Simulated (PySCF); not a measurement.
**Excited-state calculation, with input and output: C3H2OS**

- system: C3H2OS
- method: CIS/pc-1, RHF (PySCF 2.14.0)

The geometry comes from this level: GFN2-xTB.

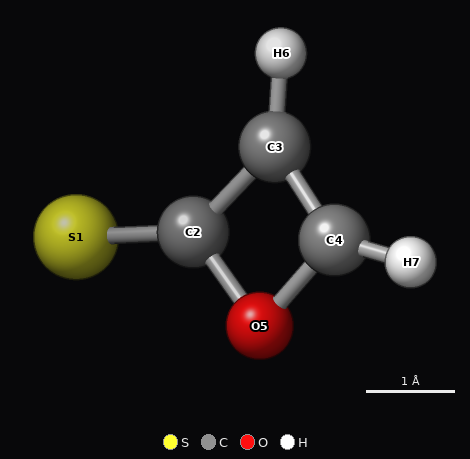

**Figure 1.** The input geometry (ball-and-stick view, seen at a tilt; atoms are numbered from 1 in the order of the input). Bond lengths as drawn: C–C 1.34 to 1.47 Å, C–H 1.07 Å, C–O 1.41 Å and C–S 1.60 Å.

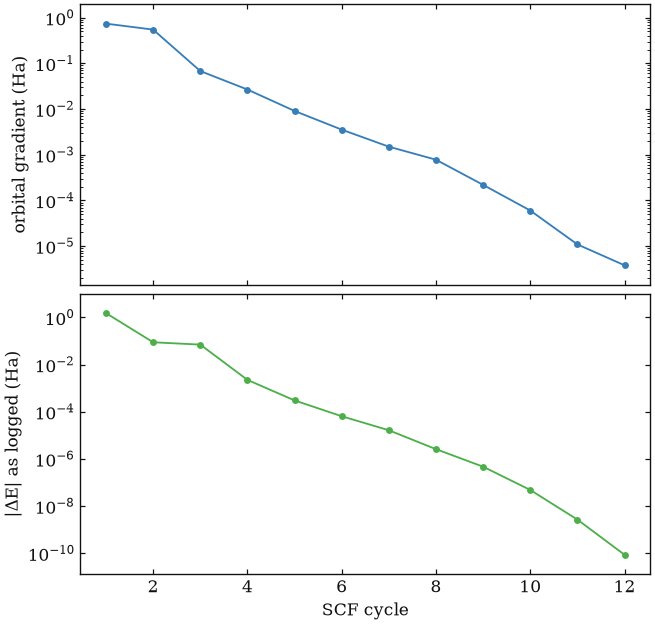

**Figure 2.** Convergence of the self-consistent field: orbital gradient and size of the energy change against the SCF cycle. The residual falls at every step.

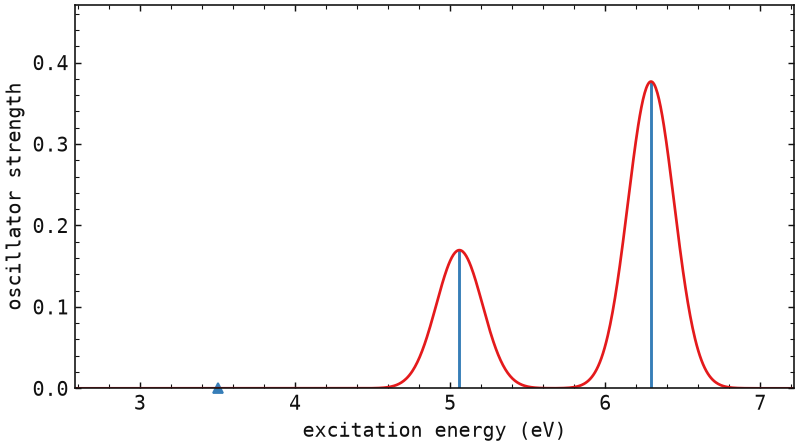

**Figure 3.** Computed excitations as sticks (degenerate states added up, dark ones marked on the axis), with a Gaussian envelope of 0.35 eV full width at half maximum, scaled to the tallest. Of the 3 states the lowest lies at 3.50 eV (f = 0.000); the strongest line is at 6.30 eV, or 197 nm (f = 0.377).

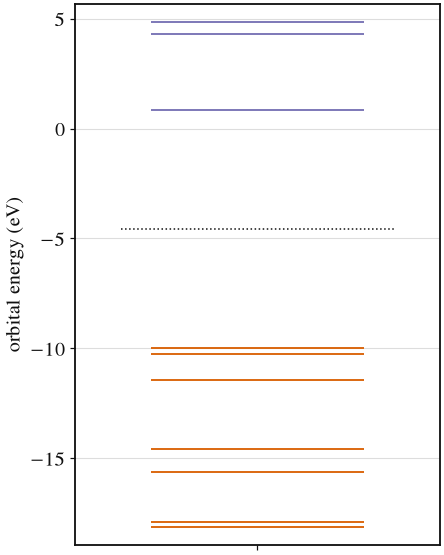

**Figure 4.** Orbital energies near the frontier (SCF reference); the dotted line parts filled from empty levels, and levels within 0.02 eV of each other stand side by side. Highest filled −9.99 eV, lowest empty 0.86 eV, 10.85 eV apart.

The input that produced these results follows, with the program's output.

## Input (job.py)
```python
from pyscf import gto, tdscf

mol = gto.M(
    atom=[
    ('S', (-1.265760, -2.003310, 0.896470)),
    ('C', (-0.480690, -0.783760, 0.231870)),
    ('C', (0.194950, 0.467060, 0.600850)),
    ('C', (0.442600, 0.615160, -0.710970)),
    ('O', (-0.189060, -0.569190, -1.126120)),
    ('H', (0.384190, 0.990610, 1.510620)),
    ('H', (0.913770, 1.283420, -1.402720)),
],
    max_memory=1860,
    basis='pc-1',
    spin=0,
    verbose=4,
)

mf = mol.RHF()
mf.conv_tol = 1e-10
mf.kernel()
if not mf.converged:
    mf = mf.newton().run(mf.mo_coeff, mf.mo_occ)

etot = mf.e_tot
print('E(%s) = %.9f' % ('CIS', etot))

td = tdscf.TDA(mf)
td.nstates = 3
td.kernel()
td.analyze()
roots = td.e * 27.211386
osc = td.oscillator_strength()
print('state   eV      nm      f')
for i, (w, f) in enumerate(zip(roots, osc), 1):
    print('%3d %9.4f %8.1f %9.5f' % (i, w, 1239.842 / w, f))
```

Launched with:
```bash
OMP_NUM_THREADS=1 python job.py
```

## What the program printed
```
PySCF version 2.14.0

[INPUT] num. atoms = 7
[INPUT] num. electrons = 44
[INPUT] charge = 0
[INPUT] spin (= nelec alpha-beta = 2S) = 0
[INPUT] symmetry False subgroup None
[INPUT] Mole.unit = angstrom
[INPUT] Symbol           X                Y                Z      unit          X                Y                Z       unit  Magmom
[INPUT]  1 S     -1.265760000000  -2.003310000000   0.896470000000 AA   -2.391939739429  -3.785707242602   1.694082778889 Bohr   0.0
[INPUT]  2 C     -0.480690000000  -0.783760000000   0.231870000000 AA   -0.908372450817  -1.481091747389   0.438170796503 Bohr   0.0
[INPUT]  3 C      0.194950000000   0.467060000000   0.600850000000 AA    0.368402107984   0.882615483739   1.135441941945 Bohr   0.0
[INPUT]  4 C      0.442600000000   0.615160000000  -0.710970000000 AA    0.836392782732   1.162483922787  -1.343538582782 Bohr   0.0
[INPUT]  5 O     -0.189060000000  -0.569190000000  -1.126120000000 AA   -0.357271621110  -1.075613212841  -2.128058383395 Bohr   0.0
[INPUT]  6 H      0.384190000000   0.990610000000   1.510620000000 AA    0.726013879797   1.871981596255   2.854658078290 Bohr   0.0
[INPUT]  7 H      0.913770000000   1.283420000000  -1.402720000000 AA    1.726775040844   2.425312302789  -2.650756629450 Bohr   0.0

nuclear repulsion = 193.492613736454
number of shells = 19
number of NR pGTOs = 150
number of NR cGTOs = 84
basis = pc-1
ecp = {}

******** <class 'pyscf.scf.hf.RHF'> ********
method = RHF
initial guess = minao
damping factor = 0
level_shift factor = 0
DIIS = <class 'pyscf.scf.diis.CDIIS'>
diis_start_cycle = 1
diis_space = 8
diis_damp = 0
SCF conv_tol = 1e-10
SCF conv_tol_grad = None
SCF max_cycles = 50
direct_scf = True
direct_scf_tol = 1e-13
Set gradient conv threshold to 1e-05
Initial guess from minao.
init E= -588.340477976078
  HOMO = -0.235833310718757  LUMO = -0.0329707778272228  gap/eV = 5.52017
cycle= 1 E= -586.829060920272  delta_E= 1.51  |g|= 0.738  |ddm|=  2.9
  HOMO = -0.333118084761496  LUMO = -0.0530273045167404  gap/eV = 7.62166
cycle= 2 E= -586.916767896142  delta_E= -0.0877  |g|= 0.546  |ddm|= 1.18
  HOMO = -0.365358053380388  LUMO = 0.0223373671769203  gap/eV = 10.54973
cycle= 3 E= -586.986576329664  delta_E= -0.0698  |g|= 0.0677  |ddm|= 0.585
  HOMO = -0.364140428783053  LUMO = 0.0312465488501212  gap/eV = 10.75903
cycle= 4 E= -586.988802018268  delta_E= -0.00223  |g|= 0.0267  |ddm|= 0.148
  HOMO = -0.365199118018261  LUMO = 0.0317564702194861  gap/eV = 10.80171
cycle= 5 E= -586.989102410163  delta_E= -0.0003  |g|= 0.00907  |ddm|= 0.052
  HOMO = -0.366587262485554  LUMO = 0.031225039200292  gap/eV = 10.82502
cycle= 6 E= -586.989166406181  delta_E= -6.4e-05  |g|= 0.00354  |ddm|= 0.0276
  HOMO = -0.366669387539255  LUMO = 0.0317480024347558  gap/eV = 10.84149
cycle= 7 E= -586.989182709753  delta_E= -1.63e-05  |g|= 0.0015  |ddm|= 0.0165
  HOMO = -0.36695265578371  LUMO = 0.0317073840468778  gap/eV = 10.84809
cycle= 8 E= -586.989185276662  delta_E= -2.57e-06  |g|= 0.000778  |ddm|= 0.00549
  HOMO = -0.367102860733717  LUMO = 0.031699724130994  gap/eV = 10.85197
cycle= 9 E= -586.989185740597  delta_E= -4.64e-07  |g|= 0.000219  |ddm|= 0.00242
  HOMO = -0.367078660047731  LUMO = 0.0316980049842375  gap/eV = 10.85127
cycle= 10 E= -586.989185788415  delta_E= -4.78e-08  |g|= 6.01e-05  |ddm|= 0.000721
  HOMO = -0.367094459234268  LUMO = 0.0316905817675543  gap/eV = 10.85149
cycle= 11 E= -586.989185791064  delta_E= -2.65e-09  |g|= 1.09e-05  |ddm|= 0.000199
  HOMO = -0.367092449259317  LUMO = 0.0316913406410384  gap/eV = 10.85146
cycle= 12 E= -586.989185791149  delta_E= -8.53e-11  |g|= 3.81e-06  |ddm|= 3.09e-05
  HOMO = -0.367092318143905  LUMO = 0.0316915366189674  gap/eV = 10.85146
Extra cycle  E= -586.98918579116  delta_E= -1.05e-11  |g|= 2.05e-06  |ddm|= 7.24e-06
converged SCF energy = -586.98918579116
E(CIS) = -586.989185791

******** <class 'pyscf.tdscf.rhf.TDA'> for <class 'pyscf.scf.hf.RHF'> ********
nstates = 3 singlet
deg_eia_thresh = 1.000e-03
wfnsym = None
conv_tol = 1e-05
eigh lindep = 1e-12
eigh level_shift = 0
eigh max_cycle = 100

Excitation energies (eV)
[3.50382272 5.05989744 6.29529104]

** Singlet excitation energies and oscillator strengths **
      22 -> 23        0.67750
      22 -> 26        0.19206
      20 -> 23       -0.34972
      21 -> 23        0.60079
      20 -> 23        0.58372
      21 -> 23        0.32000
      22 -> 27        0.11440

** Transition electric dipole moments (AU) **
state          X           Y           Z        Dip. S.      Osc.
  1         0.0215     -0.0124      0.0027      0.0006      0.0001
  2         0.4820      0.6559     -0.8404      1.3689      0.1697
  3         0.7778      1.2246     -0.5813      2.4425      0.3767

** Transition velocity dipole moments (imaginary part, AU) **
state          X           Y           Z        Dip. S.      Osc.
  1        -0.0094      0.0054     -0.0012      0.0001      0.0006
  2         0.0070      0.0146      0.0115      0.0004      0.0014
  3         0.0618      0.0980     -0.0432      0.0153      0.0440

** Transition magnetic dipole moments (imaginary part, AU) **
state          X           Y           Z
  1        -0.4142     -0.6279      0.4227
  2         0.7629     -0.4400      0.0944
  3        -0.1684      0.0971     -0.0209
state   eV      nm      f
  1    3.5038    353.9   0.00005
  2    5.0599    245.0   0.16969
  3    6.2953    196.9   0.37671
```

## Summary

| quantity | value |
| --- | --- |
| outcome | converged |
| total energy | −586.989186 hartree |
| basis functions | 84 |
| HOMO of the SCF reference | −9.99 eV |
| LUMO of the SCF reference | 0.86 eV |
| lowest excitation | 3.50 eV |
| hardware | 1 thread of Arm Neoverse V2, 24 GiB of memory available, shared host |
| wall time | 6 s |
| peak memory | 0.18 GiB |
